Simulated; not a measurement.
# Generalised stacking fault on (112) of a Nb-Li solid solution (54 atoms): cheaper and dearer calculations compared, part 2 of 3

Aim: see how far forces, energy and pressure of generalised stacking fault on (112) of a Nb-Li solid solution (54 atoms) move when the settings change, and what each change costs. A setting counts as converged where the r.m.s. difference of forces stays under 1 % of the r.m.s. force.

Kohn-Sham DFT, PBE, PAW (set soft_2), plane waves.

The cell: 30 Nb and 24 Li. The cell is under 6 Å thick along one periodic direction. The host structure and its lattice constant were typed by rule, without a check against the phase diagram.

So far. Step 3 (Cutoff 250 eV): Forces differ from the reference by 20 meV/Å r.m.s., 4.1 % of their size, over a tolerance of 1 %; the energy by +195 meV/atom and the pressure by -0.18 GPa. The setting is coarser than the default on purpose.

**4. Spin polarised**

Spin is switched on, but no starting moments are typed.

File input.yaml:

```yaml
crystal:
  lattice:
    - [8.82021, 0.0, 0.0]
    - [0.0, 4.80111, 0.0]
    - [2.45008, 0.0, 25.14732]
  atoms:
    [... the 54 atom lines of step 2 ...]
kpoints:
  mp_grid: { grid: [2, 4, 1] }
hamiltonian:
  xc: pbe
scf:
  occupations: { method: fermi_dirac, width: 0.1 }
  lower_state_search: "off"
output:
  forces: true
  stress: true
  populations: true
  dos:
    method: { smearing: { sigma: 0.08 } }
    de: 0.1
    projected: { site_lists: { Li: [Li], Nb: [Nb] } }
  eigenvalues: true
magnetization:
  spin_polarized: true
```

Started as:

```
> dft run input.yaml --threads 4 --pin off --max-ram 8192MiB --backend cpu --events-out ev --progress --plain --runs-dir out
```

Numbers of over 12 decimals in the logs are rounded to 6 here.

What it wrote:

```text
band count auto-derived: 330 (N_el = 462.0; filled up to band 231; 285 by the electrons, moments and atoms)
[...]
Crystal: 54 atoms, lattice volume = 1064.908 Å³
Basis set: ecut = 420 eV, 20741 PW (Γ), exchange–correlation on 120×72×360 points (8 copies of the dense FFT grid, shifted against one another)
Bands: 330, of which v1, the nominal top of the filled ones, is band 231 counted from 1 (230 counted from 0)
Symmetry: 1 space group operations
[...]
k-points: 6 of 8 (time reversal used)
[...]
SCF iter   1: F=—  HF=-141488.271626 eV  |F-HF|=—  |Δ(HF+E_count)|=         —  Δρ=3.96e-2 (↑3.96e-2 ↓3.96e-2)  dr2=1.93e2  dr2_m=0.00e0  M=0.000 μB ∫|m|=0.000 μB  β_m=0.30  ethr=3.10e-3  ⟨swp⟩=5.5  Hψ=7743  notcnv=0  defer=81
[...]
spin=Collinear: Kerker preconditioning applied to the charge; magnetization (m = ρ↑ − ρ↓) channel mixes plain (no charge-response kernel on spin).
SCF iter   2: F=—  HF=-141466.595371 eV  |F-HF|=—  |Δ(HF+E_count)|=    2.17e1  Δρ=2.57e-2 (↑2.57e-2 ↓2.57e-2)  dr2=7.68e1  dr2_m=0.00e0  M=0.000 μB ∫|m|=0.000 μB  β_m=0.53  ethr=3.10e-3  ⟨swp⟩=2.0  Hψ=3138  notcnv=0  defer=200
SCF iter   3: F=—  HF=-141453.611012 eV  |F-HF|=—  |Δ(HF+E_count)|=    1.30e1  Δρ=8.31e-3 (↑8.31e-3 ↓8.31e-3)  dr2=2.92e1  dr2_m=0.00e0  M=0.000 μB ∫|m|=0.000 μB  β_m=0.57  ethr=3.10e-3  ⟨swp⟩=4.0  Hψ=4934  notcnv=0  defer=184
[...]
SCF iter  45: F=—  HF=-141453.097164 eV  |F-HF|=—  |Δ(HF+E_count)|=   8.07e-6  Δρ=4.01e-6 (↑4.01e-6 ↓4.01e-6)  dr2=3.64e-6  dr2_m=0.00e0  M=0.000 μB ∫|m|=0.000 μB  β_m=0.45  ethr=2.03e-10  ⟨swp⟩=2.3  Hψ=3399  notcnv=0  defer=67
SCF iter  46: F=-141453.097164 eV  HF=-141453.097164 eV  |F-HF|=7.55e-8  |Δ(HF+E_count)|=   1.38e-7  Δρ=5.72e-7 (↑5.72e-7 ↓5.72e-7)  dr2=8.02e-8  dr2_m=0.00e0  M=0.000 μB ∫|m|=0.000 μB  ethr=2.16e-11  ⟨swp⟩=7.5  Hψ=7101  notcnv=0
SCF 1 converged in 46 iterations: F = -141453.097164 eV  dr2 = 8.02e-8
[...]
SCF converged after 46 iterations
Magnetization: 0.0000 μB (231.0000 up, 231.0000 down)
Absolute magnetization: 0.0000 μB (∫|ρ↑−ρ↓|)
[...]
Per-site moments (μB) at R_I (Å): [(0.0, 1.195435), (0.0, 1.204294), (0.0, 1.190933), (0.0, 1.190933), (0.0, 1.195435), (0.0, 1.207587), (0.0, 1.206681), (0.0, 1.203667), [...]
Free energy (F): -141453.097164 eV
[...]
Internal energy: -141450.966161 eV  (E = F + TS)
E sigma→0 (E₀):  -141452.031662 eV
Entropy (-TS):   -2.131002 eV (-39.463 meV/atom)
Fermi energy:    9.209169 eV
[...]
Σ components = -141453.097164   (vs F -141453.097164, Δ=0.00e0)
--- Forces (eV/Å), atoms counted from 1 ---
  atom   1  Nb    -0.50295391     0.03850954     0.30886173
  atom   2  Nb     0.54605873    -0.00798552     0.27615510
  atom   3  Li    -0.19834974    -0.06575980     0.09760907
  atom   4  Nb    -1.01979886     0.08332617    -0.23455138
[...]
atom  54  Li     0.12526212     0.00228194     0.13460984
  max |Σ_I F_I| component: 1.85e-5 eV/Å
--- Stress (GPa, compression-positive) ---
      -11.152892       0.032540       0.262553
        0.032540      -9.237121       0.037323
        0.262553       0.037323     -10.385561
  P = ⅓ Tr σ = -10.2585 GPa (-102.585 kbar)
--- Band table (eV; the first three rows and the last of 12) ---
[...]
--- Löwdin populations: 54 sites ---
  site symbol       q [e]    m [muB]
     0     Nb     13.0527     0.0000
     1     Nb     13.2275     0.0000
     2     Li      2.6103     0.0000
[...]
53     Li      2.6284     0.0000
  spilling = 0.008376 (of n_electrons = 462.000000)
```

Wall time 6.2 min (4 threads of Intel Xeon Platinum 8259CL at 2.50GHz (Skylake/Cascade Lake), shared host); peak memory 6.6 GiB.

The program notes that spin was on with no starting moments and the stability of the SCF solution was not settled.

Keys that differ from the reference: magnetization.spin_polarized = true and scf.lower_state_search = "off".

Forces differ from the reference by 0.015 meV/Å r.m.s., 0.0032 % of their size. It took 6.2 min and 46 cycles; the reference's time can't be set against it, since the two runs asked for unlike analyses. The run ended on the unpolarised solution; from a start without moments that doesn't show that none is preferred.

Numbers from this run:

```yaml
free_energy: -141453.0972 eV
free_energy_per_atom: -2619.5018 eV/atom
scf_cycles: 46
pressure: -10.26 GPa
r_m_s_force_component: 0.4759 eV/Å
longest_force: 2.407 eV/Å
fermi_energy: 9.209 eV
levels_partly_filled_by_over_2_per_cent: 290
spilling_of_the_projection: 0.008376
```

Length of the force by element:

| element | coordination | atoms | mean length of the force (eV/Å) | spread | least | most |
| --- | --- | --- | --- | --- | --- | --- |
| Li | all | 24 | 0.218 | 0.0903 | 0.0842 | 0.434 |
| Nb | all | 30 | 0.856 | 0.667 | 0.122 | 2.41 |

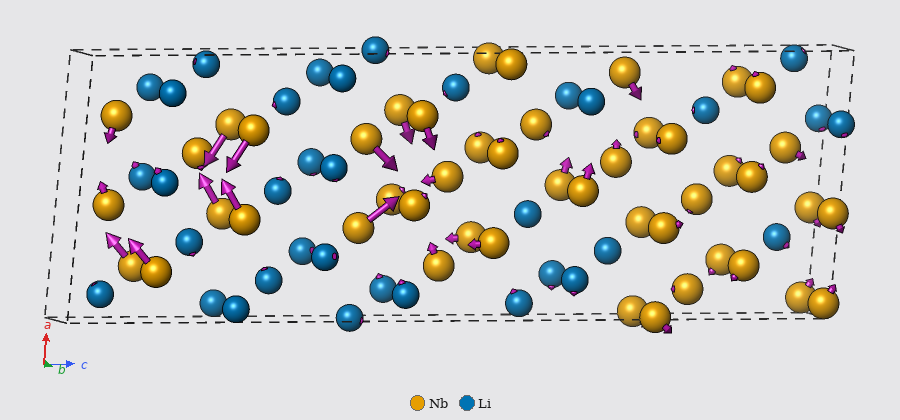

Forces as arrows; the longest in the cell is 2.41 eV/Å. Some periodic images of atoms are drawn too.

States in the cell by windows of 1 eV, zero at the Fermi level; the larger projections on atomic orbitals stand beside the total:

| from (eV) | to (eV) | total up | total down | Nb d | Nb s | Li s |
| --- | --- | --- | --- | --- | --- | --- |
| -14 | -6 | 0.0 | 0.0 | 0.0 | 0.0 | 0.0 |
| -6 | -5 | 0.1 | 0.1 | 0.0 | 0.2 | 0.0 |
| -5 | -4 | 1.8 | 1.8 | 0.1 | 2.8 | 0.7 |
| -4 | -3 | 4.8 | 4.8 | 1.4 | 6.0 | 2.1 |
| -3 | -2 | 17.1 | 17.1 | 21.2 | 8.3 | 4.1 |
| -2 | -1 | 28.9 | 28.9 | 47.6 | 4.3 | 4.6 |
| -1 | 0 | 34.5 | 34.5 | 59.0 | 3.3 | 3.7 |
| 0 | 1 | 27.3 | 27.3 | 43.5 | 2.9 | 3.0 |
| 1 | 2 | 21.2 | 21.2 | 34.4 | 1.9 | 1.6 |

The curve was stored every 0.10 eV, coarse against its broadening of 0.08 eV, so these counts are rough.

The stored curve holds about 174 of the 462 electrons; the rest, give or take the few that broadening carries across the Fermi level, lie in deeper levels below its range.

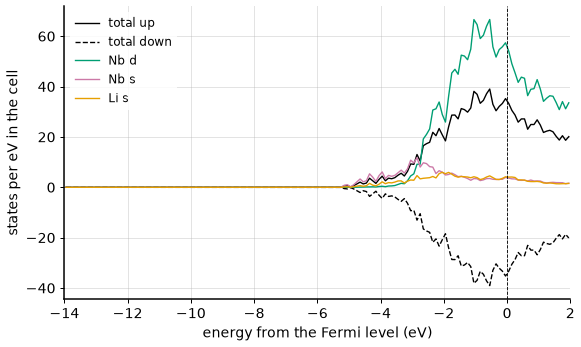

Total and projected density of states, with the broadening of the input. Down spins are drawn downwards.

The levels nearest the highest filled one (over half full), pooled over k-points and spins:

| level less the highest filled one (eV) | occupation |
| --- | --- |
| -0.0048 | 0.522 |
| -0.0048 | 0.522 |
| -0.0025 | 0.517 |
| -0.0025 | 0.517 |
| 0 | 0.51 |
| 0 | 0.51 |
| 0.0117 | 0.481 |
| 0.0117 | 0.481 |
| 0.0155 | 0.472 |
| 0.0155 | 0.472 |
| 0.0174 | 0.467 |
| 0.0174 | 0.467 |

**5. Accuracy high**

The program's preset is set to high. The cutoff stays at 420 eV, so this doesn't test the plane-wave basis.

Changes to input.yaml since step 4:

```diff
@@ -13,3 +13,2 @@
   occupations: { method: fermi_dirac, width: 0.1 }
-  lower_state_search: "off"
 output:
@@ -23,3 +22,2 @@
   eigenvalues: true
-magnetization:
-  spin_polarized: true
+accuracy: high
```

What it wrote:

```text
[...]
Crystal: 54 atoms, lattice volume = 1064.908 Å³
Basis set: ecut = 420 eV, 20741 PW (Γ), exchange–correlation on 144×80×384 points (8 copies of the dense FFT grid, shifted against one another)
Bands: 285, of which v1, the nominal top of the filled ones, is band 231 counted from 1 (230 counted from 0)
Symmetry: 1 space group operations
[...]
k-points: 6 of 8 (time reversal used)
[...]
SCF iter   1: F=—  HF=-141453.401449 eV  |F-HF|=—  |Δ(HF+E_count)|=         —  Δρ=1.02e-2  dr2=4.57e1  ethr=1.77e-3  ⟨swp⟩=9.7  Hψ=7637  notcnv=0
[...]
SCF iter  10: F=—  HF=-141453.097164 eV  |F-HF|=—  |Δ(HF+E_count)|=   2.94e-9  Δρ=3.33e-7  dr2=4.26e-9  ethr=1.07e-11  ⟨swp⟩=2.2  Hψ=2009  notcnv=0
SCF iter  11: F=-141453.097164 eV  HF=-141453.097164 eV  |F-HF|=1.75e-10  |Δ(HF+E_count)|=  3.78e-10  Δρ=1.29e-7  dr2=3.75e-10  ethr=1.00e-12  ⟨swp⟩=3.5  Hψ=4454  notcnv=0
SCF 1 converged in 11 iterations: F = -141453.097164 eV  dr2 = 3.75e-10
[...]
SCF converged after 11 iterations
Free energy (F): -141453.097164 eV
[...]
Internal energy: -141450.966158 eV  (E = F + TS)
E sigma→0 (E₀):  -141452.031661 eV
Entropy (-TS):   -2.131006 eV (-39.463 meV/atom)
Fermi energy:    9.209169 eV
[...]
Σ components = -141453.097164   (vs F -141453.097164, Δ=0.00e0)
--- Forces (eV/Å), atoms counted from 1 ---
  atom   1  Nb    -0.50295870     0.03850945     0.30888140
  atom   2  Nb     0.54606468    -0.00798563     0.27616960
  atom   3  Li    -0.19835033    -0.06576011     0.09757565
  atom   4  Nb    -1.01980675     0.08332639    -0.23453278
[...]
atom  54  Li     0.12526847     0.00228196     0.13460802
  max |Σ_I F_I| component: 4.91e-6 eV/Å
--- Stress (GPa, compression-positive) ---
      -11.152883       0.032540       0.262557
        0.032540      -9.237114       0.037322
        0.262557       0.037322     -10.385567
  P = ⅓ Tr σ = -10.2585 GPa (-102.585 kbar)
--- Band table (eV; the first three rows and the last of 6) ---
[...]
--- Löwdin populations: 54 sites ---
  site symbol       q [e]
     0     Nb     13.0527
     1     Nb     13.2275
     2     Li      2.6103
[...]
53     Li      2.6284
  spilling = 0.008376 (of n_electrons = 462.000000)
```

Wall time 68 s (4 threads); peak memory 4.7 GiB; 4.3 min of CPU time.

Forces differ from the reference by 0.007 meV/Å r.m.s., 0.0015 % of their size, well within a tolerance of 1 %.

**6. Support functions medium**

With localised support functions most steps grow linearly with size, though the diagonalisation grows faster unless the density matrix is cut; this run measures error and cost at this size. The level medium gives here a grid of 36×24×108 points and a radius of 4.04 Å.

This step: Kohn-Sham DFT, PBE, PAW (set soft_2), localised support functions (medium).

input.yaml, the sections that differ from step 5:

```yaml
scf:
  occupations: { method: fermi_dirac, width: 0.1 }
  eigensolver: { kind: { support_functions: { accuracy: medium } } }
  mixing: { beta: 0.2 }
  max_iter: 150
output:
  forces: true
  stress: true
# crystal, kpoints, hamiltonian: as in step 5
# accuracy: removed
```

What it wrote:

```text
Warning: scf.eigensolver.kind.support_functions: disabling space-group detection — the functions' gradient is summed over unrotated k-points, so no spatial operation reduces the k-mesh or symmetrises the density; time reversal is kept, so that k and −k are solved as one point where they differ and the mesh holds both, and exact exchange and, on two spinor components, a DFT+U term hold to it where the run has them: [...]
settings of this run that can trade accuracy for cost: scf.eigensolver.kind.support_functions [...]
[...]
Crystal: 54 atoms, lattice volume = 1064.908 Å³
Basis set: ecut = 420 eV, 20741 PW (Γ), exchange–correlation on 120×72×360 points (8 copies of the dense FFT grid, shifted against one another)
Bands: 278, of which v1, the nominal top of the filled ones, is band 231 counted from 1 (230 counted from 0)
Symmetry: 1 space group operations
k-points: 6 of 8 (time reversal used)
[...]
Eigensolver: Support functions (medium, 36×24×108 points, laid for a spacing of at most 0.246777 Å, radius 4.037190 Å, 2 species' potentials softened for the grid, 2 wholly corrected for its errors in the mean over positions, 2 with the egg-box correction, energy correction by stochastic trace)
[...]
SCF iter   1: F=—  HF=-141478.613602 eV  |F-HF|=—  |Δ(HF+E_count)|=         —  Δρ=7.64e-2  dr2=1.80e2  ethr=1.00e-1
[...]
SCF iter  17: F=—  HF=-141453.116124 eV  |F-HF|=—  |Δ(HF+E_count)|=   5.31e-4  Δρ=1.14e-5  dr2=1.33e-6  ethr=5.78e-10  κ⁻¹=5.1e-6(r=7)
SCF iter  18: F=-141453.116598 eV  HF=-141453.116598 eV  |F-HF|=1.28e-7  |Δ(HF+E_count)|=   4.74e-4  Δρ=6.15e-6  dr2=4.75e-7  ethr=2.88e-10
SCF 1 converged in 18 iterations: F = -141453.127794 eV  dr2 = 4.75e-7
[...]
SCF converged after 18 iterations
Stability not checked: this state was not tested for a lower state beside it, because the mixer in use, unlike msr1, does not test its closes by its own steps (another_mixer; see scf.mixing.algorithm and scf.lower_state_search)
Free energy (F): -141453.127794 eV
[...]
Internal energy: -141450.997707 eV  (E = F + TS)
E sigma→0 (E₀):  -141452.062751 eV
Entropy (-TS):   -2.130088 eV (-39.446 meV/atom)
Fermi energy:    9.209226 eV
[...]
Σ components = -141453.127794   (vs F -141453.127794, Δ=0.00e0)
--- Forces (eV/Å), atoms counted from 1 ---
  atom   1  Nb    -0.50393204     0.03843499     0.30896964
  atom   2  Nb     0.54522533    -0.00774403     0.27659862
  atom   3  Li    -0.20055783    -0.06575982     0.09705612
  atom   4  Nb    -1.01976047     0.08335815    -0.23404736
[...]
atom  54  Li     0.12788953     0.00219370     0.13334222
  max |Σ_I F_I| component: 1.56e-2 eV/Å
--- Stress (GPa, compression-positive) ---
      -11.114533       0.032470       0.266750
        0.032470      -9.238787       0.037305
        0.266752       0.037305     -10.376671
  P = ⅓ Tr σ = -10.2433 GPa (-102.433 kbar)
--- Band table (eV; the first three rows and the last of 6) ---
[...]
guard bands above this table: 14 of the run's 278 bands (output.publish_guard_bands: true publishes all)
[...]
```

It took 2.7 min on 4 threads; peak memory 2.1 GiB.

The program notes that the band table was not solved further than the SCF left it and it switched symmetry off.

Keys that differ from the reference: support_functions.accuracy = "medium", scf.max_iter = 150 and scf.mixing.beta = 0.2.

Forces differ from the reference by 0.93 meV/Å r.m.s., 0.20 % of their size, well within a tolerance of 1 %; the energy by -0.57 meV/atom.

**7. Functional BLYP**

BLYP pairs Becke exchange with LYP correlation, a common choice for molecules and liquids; it tends to underbind solids.

This step: Kohn-Sham DFT, BLYP, PAW (set soft_2), plane waves.

input.yaml, the sections that differ from step 6:

```yaml
hamiltonian:
  xc: blyp
scf:
  occupations: { method: fermi_dirac, width: 0.1 }
output:
  forces: true
  stress: true
  populations: intrinsic
  dos:
    method: { smearing: { sigma: 0.08 } }
    de: 0.1
    projected: { site_lists: { Li: [Li], Nb: [Nb] } }
  eigenvalues: true
# crystal, kpoints: as in step 6
```

What it wrote:

```text
[...]
Crystal: 54 atoms, lattice volume = 1064.908 Å³
Basis set: ecut = 420 eV, 20741 PW (Γ), exchange–correlation on 120×72×360 points (8 copies of the dense FFT grid, shifted against one another)
Bands: 285, of which v1, the nominal top of the filled ones, is band 231 counted from 1 (230 counted from 0)
Symmetry: 1 space group operations
[...]
k-points: 6 of 8 (time reversal used)
[...]
SCF iter   1: F=—  HF=-141852.735009 eV  |F-HF|=—  |Δ(HF+E_count)|=         —  Δρ=1.32e-2  dr2=3.20e1  ethr=1.77e-3  ⟨swp⟩=9.7  Hψ=7474  notcnv=0
[...]
SCF iter   9: F=—  HF=-141852.115095 eV  |F-HF|=—  |Δ(HF+E_count)|=   2.88e-7  Δρ=3.22e-6  dr2=2.64e-7  ethr=6.81e-10  ⟨swp⟩=2.0  Hψ=2270  notcnv=0
SCF iter  10: F=-141852.115095 eV  HF=-141852.115095 eV  |F-HF|=2.15e-8  |Δ(HF+E_count)|=   7.08e-8  Δρ=1.31e-6  dr2=4.76e-8  ethr=2.16e-11  ⟨swp⟩=10.2  Hψ=5871  notcnv=0
SCF 1 converged in 10 iterations: F = -141852.115095 eV  dr2 = 4.76e-8
[...]
SCF converged after 10 iterations
Free energy (F): -141852.115095 eV
[...]
Internal energy: -141849.984968 eV  (E = F + TS)
E sigma→0 (E₀):  -141851.050031 eV
Entropy (-TS):   -2.130127 eV (-39.447 meV/atom)
Fermi energy:    9.713002 eV
[...]
Σ components = -141852.115095   (vs F -141852.115095, Δ=0.00e0)
--- Forces (eV/Å), atoms counted from 1 ---
  atom   1  Nb    -0.57341120     0.03586498     0.35155499
  atom   2  Nb     0.54182776    -0.00818638     0.32517993
  atom   3  Li    -0.13182933    -0.06027133     0.09804281
  atom   4  Nb    -0.95881482     0.07871160    -0.20259453
[...]
atom  54  Li     0.08763254     0.00221218     0.14024307
  max |Σ_I F_I| component: 4.45e-5 eV/Å
--- Stress (GPa, compression-positive) ---
       -8.677121       0.031290       0.225237
        0.031290      -6.738776       0.037182
        0.225237       0.037182      -7.944680
  P = ⅓ Tr σ = -7.7869 GPa (-77.869 kbar)
--- Band table (eV; the first three rows and the last of 6) ---
[...]
--- intrinsic populations: 54 sites ---
  site symbol       q [e]
     0     Nb     13.1548
     1     Nb     13.4001
     2     Li      2.5981
[...]
53     Li      2.6190
  spilling = -0.000000 (of n_electrons = 462.000000)
```

Wall time 64 s (4 threads); peak memory 4.5 GiB.

Forces differ from the reference by 78 meV/Å r.m.s., 16 % of their size; the pressure by +2.5 GPa.

**8. Cutoff 300 eV**

A lower cutoff means fewer plane waves; the question is what that does to the forces. It goes from 420 to 300 eV.

This step: Kohn-Sham DFT, PBE, PAW (set soft_2), plane waves.

input.yaml, the sections that differ from step 7:

```yaml
hamiltonian:
  xc: pbe
output:
  forces: true
  stress: true
  populations: true
  dos:
    method: { smearing: { sigma: 0.1 } }
    de: 0.1
    projected: { site_lists: { Li: [Li], Nb: [Nb] } }
  eigenvalues: true
basis:
  ecutwfc: "300 eV"
# crystal, kpoints, scf: as in step 7
```

What it wrote:

```text
[...]
Crystal: 54 atoms, lattice volume = 1064.908 Å³
Basis set: ecut = 300 eV, 12567 PW (Γ), exchange–correlation on 100×60×288 points (8 copies of the dense FFT grid, shifted against one another)
Bands: 285, of which v1, the nominal top of the filled ones, is band 231 counted from 1 (230 counted from 0)
Symmetry: 1 space group operations
[...]
k-points: 6 of 8 (time reversal used)
[...]
SCF iter   1: F=—  HF=-141452.355293 eV  |F-HF|=—  |Δ(HF+E_count)|=         —  Δρ=1.02e-2  dr2=4.54e1  ethr=1.77e-3  ⟨swp⟩=9.3  Hψ=7543  notcnv=0
[...]
SCF iter   9: F=-141452.059633 eV  HF=-141452.059633 eV  |F-HF|=3.80e-8  |Δ(HF+E_count)|=   2.92e-8  Δρ=1.11e-6  dr2=4.97e-8  ethr=2.16e-11  ⟨swp⟩=9.5  Hψ=5763  notcnv=0
SCF 1 converged in 9 iterations: F = -141452.059633 eV  dr2 = 4.97e-8
[...]
SCF converged after 9 iterations
Free energy (F): -141452.059633 eV
[...]
Internal energy: -141449.928731 eV  (E = F + TS)
E sigma→0 (E₀):  -141450.994182 eV
Entropy (-TS):   -2.130902 eV (-39.461 meV/atom)
Fermi energy:    9.210678 eV
[...]
--- Forces (eV/Å), atoms counted from 1 ---
  atom   1  Nb    -0.50081143     0.03773472     0.31089695
  atom   2  Nb     0.54761865    -0.00771047     0.27154282
  atom   3  Li    -0.19783151    -0.06539933     0.09769780
  atom   4  Nb    -1.02242437     0.08265619    -0.23144174
  atom   5  Nb     0.70774364    -0.03752640    -0.31833453
  atom   6  Li     0.12426060    -0.00392215    -0.09051451
  atom   7  Li    -0.12901513    -0.04065040     0.01070806
  atom   8  Li     0.34927829     0.00157768    -0.25977572
  atom   9  Nb     1.36662343     0.01868636    -1.38089042
  atom  10  Nb    -0.31451824    -0.00995373     0.10883092
  atom  11  Li    -0.24816513    -0.00445656     0.10255303
  atom  12  Li     0.02297719     0.01001851    -0.14902321
  atom  13  Nb    -2.05349653     0.01593587    -1.07971698
  atom  14  Nb     1.73918428    -0.01417313    -1.21793344
[...]
atom  53  Li    -0.20719720    -0.01256297     0.29531167
  atom  54  Li     0.12617366     0.00227191     0.13518626
  max |Σ_I F_I| component: 4.80e-5 eV/Å
--- Stress (GPa, compression-positive) ---
      -11.176053       0.033159       0.261159
        0.033159      -9.246216       0.038393
        0.261159       0.038393     -10.391772
  P = ⅓ Tr σ = -10.2713 GPa (-102.713 kbar)
--- Band table (eV; the first three rows and the last of 6) ---
[...]
--- Löwdin populations: 54 sites ---
  site symbol       q [e]
     0     Nb     13.0536
     1     Nb     13.2285
     2     Li      2.6098
[...]
53     Li      2.6279
  spilling = 0.008344 (of n_electrons = 462.000000)
```

The job ended after 37 s (4 threads; peak memory 3 GiB; 2.3 min of CPU time).

Forces differ from the reference by 1.1 meV/Å r.m.s., 0.24 % of their size, well within a tolerance of 1 %; the energy by +19 meV/atom. The setting is coarser than the default on purpose.

(Part 2 of 3 ends here.)

[Logs are printed without paths, hosts, clocks, repeated set-up lines and the standing remarks that a program may print on its own settings, such as how far it seeks lower states.]

[Hosts, paths, dates, database ids (printed as entryN), source tags and the programs' standing remarks are cut or masked in the printed files.]
